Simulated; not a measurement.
**CH₈Cl₂OSi₂: geometry relaxation (part 2 of 2)**

Continued. System: CH₈Cl₂OSi₂. Method: RKS PBE0-D4/def2-SVP. The input holds or restrains some coordinates.

Geometry of the input (Å):
```
Si -0.4607  0.1297  -0.4834
Si 0.7165  -1.9487  0.7412
Cl 0.1007  -0.9214  -2.2606
Cl -2.4905  -0.1219  -0.5336
C  0.0435  1.8742  -1.0831
H  0.0008  -0.4409  1.5591
O  -0.4286  0.6636  1.3508
H  2.0795  -1.8812  0.2212
H  0.8595  -2.3617  2.1578
H  0.0053  -3.0572  0.1151
H  1.1197  2.0027  -1.0075
H  -0.2271  2.0346  -2.1231
H  -0.4212  2.6560  -0.4885
H  -0.8973  1.3722  1.8346
```

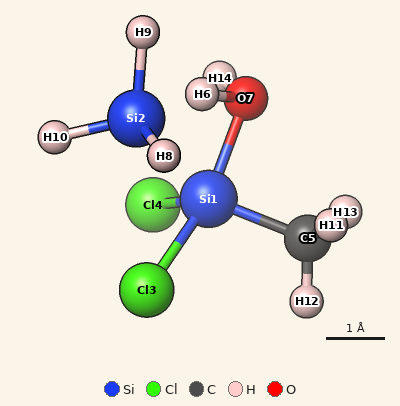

**Figure 1.** The geometry at step 9 of the log (ball-and-stick view, seen at a tilt; atoms are numbered from 1 in the order of the input).

Trajectory as extended XYZ, continued
```
14
Properties=species:S:1:pos:R:3:forces:R:3 step=3 energy=-43982.99306
Si   -0.4520    0.1786   -0.4535    0.2394  -0.3388   0.1471
Si    0.7316   -1.9515    0.6722   -0.0830   0.1429  -0.1569
Cl    0.1637   -0.9560   -2.1730   -0.0511   0.0100  -0.0913
Cl   -2.5116   -0.1107   -0.4653    0.0502  -0.0017   0.0090
C     0.0642    1.8657   -1.0797   -0.0681  -0.1176   0.0204
H    -0.0393   -0.4370    1.4249   -0.7000   1.7160   0.0444
O    -0.3641    0.7206    1.3766    0.1392  -0.7922   0.5346
H     2.1295   -1.8670    0.1570   -0.0498  -0.0266   0.0191
H     0.8236   -2.1903    2.1712   -0.0015   0.0291  -0.1439
H    -0.0564   -3.0736    0.0867    0.0381   0.0648   0.0312
H     1.1616    1.9523   -1.0283   -0.0259   0.0196  -0.0003
H    -0.2408    1.9786   -2.1311    0.0351  -0.0095   0.0478
H    -0.3817    2.6645   -0.4670    0.0362  -0.0294  -0.0129
H    -1.0283    1.2258    1.9094    0.4411  -0.6665  -0.4483
14
Properties=species:S:1:pos:R:3:forces:R:3 step=4 energy=-43983.03537
Si   -0.4341    0.1886   -0.4454    0.1500  -0.5448  -0.0942
Si    0.7360   -1.9467    0.6845   -0.0664   0.1205  -0.3330
Cl    0.1446   -0.9349   -2.1917   -0.0267  -0.0227   0.0389
Cl   -2.4928   -0.1036   -0.4434   -0.0082  -0.0002   0.0439
C     0.0726    1.8624   -1.0789    0.0578   0.1095  -0.0057
H    -0.0653   -0.4226    1.3844   -0.5148   1.6891   0.1650
O    -0.3475    0.7470    1.3797    0.0520  -0.9546   0.6034
H     2.1325   -1.8798    0.1587   -0.0770  -0.0097   0.0122
H     0.8391   -2.1719    2.1769   -0.0199   0.0334  -0.0474
H    -0.0635   -3.0671    0.1102    0.0486   0.0649   0.0179
H     1.1729    1.9440   -1.0533   -0.0691   0.0238  -0.0090
H    -0.2548    1.9755   -2.1242    0.0409  -0.0064   0.0757
H    -0.3521    2.6624   -0.4512    0.0451  -0.0464  -0.0524
H    -1.0875    1.1469    1.8937    0.3877  -0.4564  -0.4152
14
Properties=species:S:1:pos:R:3:forces:R:3 step=5 energy=-43983.06638
Si   -0.4290    0.2003   -0.4361    0.1882  -0.6732  -0.1853
Si    0.7412   -1.9385    0.6869   -0.0686   0.1789  -0.4241
Cl    0.1152   -0.9360   -2.1877   -0.0446  -0.0013   0.0382
Cl   -2.4887   -0.0885   -0.3982   -0.0522   0.0012   0.0092
C     0.0913    1.8639   -1.0789    0.0931   0.1303  -0.0092
H    -0.0425   -0.3954    1.3647   -0.5099   1.6810   0.1948
O    -0.3529    0.7668    1.3870   -0.2098  -0.9581   0.7703
H     2.1292   -1.8822    0.1433   -0.0302  -0.0175   0.0207
H     0.8458   -2.1376    2.1777    0.0021   0.0015   0.0217
H    -0.0639   -3.0578    0.1247    0.0155   0.0317   0.0150
H     1.1923    1.9327   -1.0760   -0.0468   0.0029   0.0032
H    -0.2488    1.9733   -2.1194    0.0188   0.0011   0.0359
H    -0.3081    2.6751   -0.4508    0.0171  -0.0444  -0.0292
H    -1.1809    1.0238    1.8627    0.6274  -0.3341  -0.4612
14
Properties=species:S:1:pos:R:3:forces:R:3 step=6 energy=-43983.08859
Si   -0.4478    0.2049   -0.4323    0.3100  -0.6431  -0.2701
Si    0.7575   -1.9173    0.6851   -0.1053   0.1326  -0.3956
Cl    0.0627   -0.9412   -2.1863   -0.0531  -0.0079   0.0203
Cl   -2.5116   -0.0725   -0.3781   -0.0184   0.0093   0.0126
C     0.1112    1.8592   -1.0744    0.0495   0.0510   0.0026
H    -0.0159   -0.3647    1.3529   -0.5513   1.6713   0.2017
O    -0.3767    0.7826    1.3875   -0.2101  -1.0505   0.7340
H     2.1437   -1.8816    0.1380   -0.0211   0.0032  -0.0080
H     0.8671   -2.1099    2.1773    0.0006   0.0113   0.0070
H    -0.0603   -3.0329    0.1355    0.0164   0.0078   0.0152
H     1.2133    1.8985   -1.0780   -0.0361  -0.0026   0.0095
H    -0.2307    1.9772   -2.1126    0.0148   0.0114   0.0136
H    -0.2642    2.6770   -0.4417    0.0096  -0.0243  -0.0198
H    -1.2483    0.9207    1.8271    0.5944  -0.1695  -0.3230
14
Properties=species:S:1:pos:R:3:forces:R:3 step=7 energy=-43983.10355
Si   -0.4601    0.2101   -0.4324    0.2939  -0.6496  -0.2732
Si    0.7676   -1.8999    0.6836   -0.0938   0.1405  -0.4106
Cl    0.0092   -0.9540   -2.1837   -0.0384   0.0100  -0.0060
Cl   -2.5273   -0.0549   -0.3612   -0.0473  -0.0011  -0.0295
C     0.1313    1.8563   -1.0729    0.0414  -0.0240   0.0256
H     0.0168   -0.3343    1.3467   -0.6906   1.6701   0.1971
O    -0.4161    0.7875    1.3883    0.1144  -1.0820   0.6604
H     2.1459   -1.8695    0.1173   -0.0094  -0.0069   0.0060
H     0.8840   -2.0770    2.1781    0.0195   0.0073  -0.0108
H    -0.0541   -3.0199    0.1496    0.0049   0.0073   0.0242
H     1.2334    1.8726   -1.0666   -0.0125   0.0045   0.0086
H    -0.1972    1.9810   -2.1143    0.0046  -0.0027   0.0065
H    -0.2332    2.6810   -0.4444   -0.0001  -0.0130   0.0029
H    -1.3000    0.8209    1.8119    0.4133  -0.0604  -0.2012
14
Properties=species:S:1:pos:R:3:forces:R:3 step=8 energy=-43983.11681
Si   -0.4899    0.2133   -0.4351    0.2697  -0.6811  -0.3225
Si    0.7875   -1.8731    0.6695   -0.1190   0.1534  -0.4052
Cl   -0.0747   -0.9585   -2.1936   -0.0101  -0.0164   0.0040
Cl   -2.5662   -0.0180   -0.3808   -0.0095   0.0102  -0.0132
C     0.1648    1.8419   -1.0483   -0.0494  -0.0421  -0.1191
H     0.0200   -0.3082    1.3149   -0.7145   1.5929   0.2926
O    -0.4745    0.7863    1.3875    0.5031  -1.0700   0.4700
H     2.1333   -1.8772    0.0317   -0.0053   0.0155  -0.0126
H     0.9842   -1.9854    2.1600    0.0111  -0.0047   0.0116
H    -0.0640   -3.0132    0.2342   -0.0022   0.0038  -0.0038
H     1.2612    1.8542   -0.9648    0.0721  -0.0170   0.0091
H    -0.0928    1.9443   -2.1137    0.0317   0.0509   0.0697
H    -0.2360    2.6775   -0.4597   -0.0263   0.0103   0.0234
H    -1.3528    0.7160    1.7980    0.0487  -0.0055  -0.0040
14
Properties=species:S:1:pos:R:3:forces:R:3 step=9 energy=-43983.12131
Si   -0.5448    0.2039   -0.4419    0.3535  -0.5843  -0.3732
Si    0.8169   -1.8251    0.6689   -0.0819   0.0541  -0.4481
Cl   -0.1759   -1.0038   -2.1868   -0.0136   0.0205   0.0554
Cl   -2.6322    0.0324   -0.4159    0.0618   0.0241   0.0042
C     0.2082    1.8038   -1.0280   -0.0058  -0.0464  -0.1624
H     0.0085   -0.2788    1.3092   -0.7679   1.5225   0.2403
O    -0.5517    0.7837    1.3786    0.2105  -1.0775   0.6069
H     2.1157   -1.7980   -0.0720   -0.0937  -0.0152   0.0724
H     1.1137   -1.9282    2.1488   -0.0158   0.0121  -0.0968
H    -0.0554   -2.9733    0.2857    0.0760   0.0105   0.0354
H     1.3020    1.7701   -0.8786   -0.0910  -0.0155  -0.0007
H     0.0168    1.9387   -2.1065    0.0361  -0.0166   0.1711
H    -0.1947    2.6460   -0.4490    0.0102   0.0188   0.0065
H    -1.4270    0.6287    1.7875    0.3215   0.0930  -0.1111
14
Properties=species:S:1:pos:R:3:forces:R:3 step=10 energy=-43983.12364
Si   -0.5601    0.2091   -0.4491    0.3064  -0.6257  -0.3374
Si    0.8064   -1.8224    0.6511    0.0000  -0.0259  -0.3705
Cl   -0.2019   -1.0178   -2.1808   -0.0270   0.0472  -0.0129
Cl   -2.6492    0.0763   -0.4294    0.0365   0.0058  -0.0165
C     0.2126    1.8032   -1.0259    0.0538  -0.0554  -0.0575
H     0.0035   -0.2784    1.3036   -0.8689   1.5399   0.2699
O    -0.5697    0.7771    1.3751    0.6118  -1.0408   0.4568
H     2.1131   -1.7906   -0.0726   -0.0728   0.0214   0.0252
H     1.1166   -1.8903    2.1295   -0.0182   0.0232  -0.0384
H     0.0039   -3.0385    0.3158    0.0132   0.1343  -0.0051
H     1.3055    1.7475   -0.8707   -0.1072   0.0055  -0.0151
H     0.0298    1.9566   -2.1016    0.0146  -0.0417   0.1115
H    -0.1770    2.6467   -0.4381    0.0146  -0.0086  -0.0073
H    -1.4333    0.6215    1.7932    0.0432   0.0210  -0.0025
14
Properties=species:S:1:pos:R:3:forces:R:3 step=11 energy=-43983.12166 accepted=F
Si   -0.5759    0.2134   -0.4406    0.3237  -0.6085  -0.2996
Si    0.8125   -1.8073    0.6522   -0.0549   0.0244  -0.3639
Cl   -0.2053   -1.0120   -2.1642    0.0080  -0.0400  -0.1039
Cl   -2.6585    0.0961   -0.4737   -0.0501   0.0183   0.0541
C     0.2184    1.7908   -1.0254    0.0492   0.0152  -0.0102
H    -0.0004   -0.2704    1.3091   -0.8250   1.4997   0.2217
O    -0.5989    0.7705    1.3868    0.8476  -0.9651   0.3623
H     2.1079   -1.7593   -0.0836   -0.0130   0.0161   0.0109
H     1.1286   -1.8852    2.1269   -0.0052   0.0082  -0.0141
H     0.0072   -3.0142    0.3043   -0.0011   0.0719   0.0054
H     1.3109    1.7130   -0.8837   -0.0766   0.0157  -0.0060
H     0.0289    1.9310   -2.1015    0.0076  -0.0364   0.1020
H    -0.1471    2.6549   -0.4514    0.0171  -0.0378   0.0076
H    -1.4282    0.5785    1.8450   -0.2271   0.0184   0.0339
14
Properties=species:S:1:pos:R:3:forces:R:3 step=12 energy=-43983.12803
Si   -0.5659    0.2004   -0.4497    0.3558  -0.5684  -0.3296
Si    0.8227   -1.8141    0.6544   -0.1346   0.0471  -0.4223
Cl   -0.2165   -1.0079   -2.1946   -0.0146  -0.0016   0.0262
Cl   -2.6530    0.0889   -0.4338   -0.0276  -0.0250  -0.0216
C     0.2154    1.7892   -1.0217    0.0219  -0.0212  -0.0155
H    -0.0066   -0.2846    1.3083   -0.8578   1.6045   0.2484
O    -0.5799    0.7712    1.3736    0.7162  -1.0830   0.4902
H     2.1256   -1.7734   -0.0671   -0.0122   0.0134  -0.0059
H     1.1189   -1.8822    2.1325   -0.0031   0.0072  -0.0093
H     0.0044   -3.0094    0.3007    0.0247   0.0365   0.0050
H     1.3067    1.7227   -0.8773   -0.0252   0.0035  -0.0041
H     0.0254    1.9402   -2.0937    0.0055  -0.0083   0.0203
H    -0.1599    2.6386   -0.4333    0.0054  -0.0187  -0.0005
H    -1.4370    0.6203    1.8017   -0.0544   0.0139   0.0187
14
Properties=species:S:1:pos:R:3:forces:R:3 step=13 energy=-43983.12888
Si   -0.5726    0.2069   -0.4440    0.3051  -0.6978  -0.2768
Si    0.8291   -1.8029    0.6522   -0.1077   0.0906  -0.4335
Cl   -0.2416   -1.0109   -2.1872    0.0055   0.0123   0.0198
Cl   -2.6647    0.0980   -0.4377    0.0172   0.0142  -0.0125
C     0.2301    1.7803   -1.0189   -0.0016   0.0190  -0.0074
H    -0.0284   -0.2971    1.3246   -0.8929   1.6199   0.2124
O    -0.6030    0.7583    1.3850    0.6846  -1.0599   0.4509
H     2.1240   -1.7373   -0.0818   -0.0063   0.0061   0.0006
H     1.1404   -1.8673    2.1267    0.0013  -0.0024   0.0032
H     0.0274   -3.0073    0.3009    0.0049   0.0019   0.0007
H     1.3210    1.6889   -0.8991    0.0237  -0.0127   0.0086
H     0.0238    1.9379   -2.0861   -0.0084  -0.0009  -0.0081
H    -0.1115    2.6381   -0.4238   -0.0134  -0.0006   0.0183
H    -1.4738    0.6145    1.7891   -0.0121   0.0103   0.0238
14
Properties=species:S:1:pos:R:3:forces:R:3 step=14 energy=-43983.12958
Si   -0.5809    0.2034   -0.4460    0.3400  -0.6464  -0.2812
Si    0.8309   -1.7992    0.6502   -0.1247   0.0873  -0.4145
Cl   -0.2469   -1.0170   -2.1848    0.0015   0.0020   0.0022
Cl   -2.6721    0.1061   -0.4496    0.0170   0.0112   0.0087
C     0.2313    1.7746   -1.0150    0.0013   0.0104  -0.0063
H    -0.0289   -0.2927    1.3179   -0.8734   1.5895   0.2194
O    -0.6053    0.7616    1.3811    0.6551  -1.0578   0.4541
H     2.1225   -1.7284   -0.0885   -0.0011   0.0067  -0.0014
H     1.1461   -1.8610    2.1240    0.0041  -0.0030   0.0004
H     0.0326   -3.0070    0.3029    0.0058   0.0001  -0.0004
H     1.3216    1.6778   -0.8877   -0.0007  -0.0041   0.0018
H     0.0310    1.9356   -2.0830   -0.0004   0.0022  -0.0066
H    -0.1121    2.6311   -0.4183   -0.0023  -0.0082   0.0036
H    -1.4699    0.6152    1.7969   -0.0222   0.0102   0.0204
```

Results in brief

```json
{"quantity": "outcome", "value": "converged under the restraints of the input"}
{"quantity": "total energy", "value": "−43983.1296 eV"}
{"quantity": "mean-field energy", "value": "−43982.7489 eV"}
{"quantity": "dispersion energy", "value": "−0.3807 eV"}
{"quantity": "SCF solution under orbital rotations", "value": "stable"}
{"quantity": "largest force (length of the vector) at the end, held atoms and coordinates included", "value": "1.827 eV/Å"}
{"quantity": "dipole moment", "value": "2.91 D"}
{"quantity": "hardware", "value": "4 CPU threads, shared host"}
{"quantity": "wall time", "value": "37 s (CPU time 2.2 min)"}
{"quantity": "peak memory", "value": "0.44 GiB"}
```

Hardware used: 4 threads of AMD EPYC 7R13. The machine was shared with other jobs. The program was a development build.
